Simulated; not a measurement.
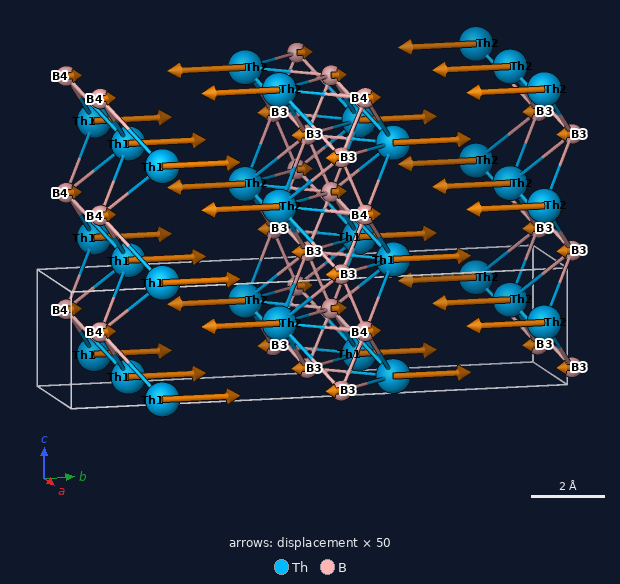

This is a relaxation of a crystal of ThB (built on the CrB type) (coarse preliminary run). The starting structure is drawn; orange arrows show the displacements (the part carried along by the change of the cell is left out), 50 times their true length.

Style: ball-and-stick. Shown: the conventional cell (2 times the calculation's cell), repeated 2 × 1 × 3 with one cell outlined, slightly off an axis. Lengths and directions refer to the drawn axes.

Case: volume 20.529 Å^3/atom.

Theory: DFT LDA, scalar-relativistic, plane waves, PAW. Settings: plane-wave cutoff 420 eV; k-point mesh 6 × 6 × 6; occupations gaussian; smearing width 0.05 eV; no spin polarisation; cell relaxed at fixed volume; force threshold 0.01 eV/Å; at most 40 steps.

> What did the optimiser do to the structure, and how much energy did it gain?

Over 4 accepted moves (6 points after the start) the energy falls by 5.0 meV per atom. The largest force component goes from 0.37 to 0.0092 eV/Å. Pressure: −1.36 GPa at the start and −3.66 GPa at the end. The line search rejected the trial step at point 1 of the run. The SCF was repeated once at an unchanged geometry on a basis and grid sized afresh for the cell, which shifted the energy by less than 0.05 meV per atom at most. The largest moves relative to the cell, 0.045 Å, are those of Th1 and Th2. Th2 goes along −b. Largest moves by element: Th 0.045 Å, B 0.010 Å. The drawn cell changes at constant volume: a 3.580 → 3.632 Å (+1.4 %), b 14.095 → 13.787 Å (−2.2 %), c 3.254 → 3.280 Å (+0.8 %). Near-neighbour distances that change, for instance: Th1–Th1 3.580 → 3.632 Å, Th1–B4 2.734 → 2.762 Å, Th1–B3 2.657 → 2.683 Å, Th1–Th1 (another image) 3.254 → 3.280 Å. The space group stays Cmcm (No. 63). The run took roughly 80 core-seconds on a shared host.
